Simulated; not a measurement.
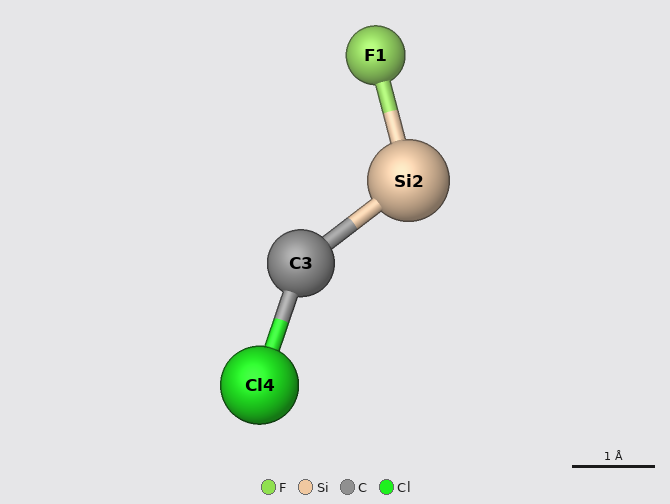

Orthographic view with a scale bar. Computed geometry: PBE0-D4/def2-TZVP optimisation. No frequency run is at hand to confirm it as a minimum.

Write Cartesian coordinates in Å in the frame of the picture: x to the right, y up, z towards the viewer, origin at the mean of the atomic positions.

```xyz
4
CClFSi
F    0.48   2.03  -0.50
Si   0.89   0.50  -0.26
C   -0.43  -0.52   0.18
Cl  -0.94  -2.01   0.58
```

Cost: the PBE0-D4/def2-TZVP run behind this (4 atoms in its input) needed 14 s of wall time on 2 threads of Arm Neoverse V2. The host was shared with other jobs. The program was a development build.
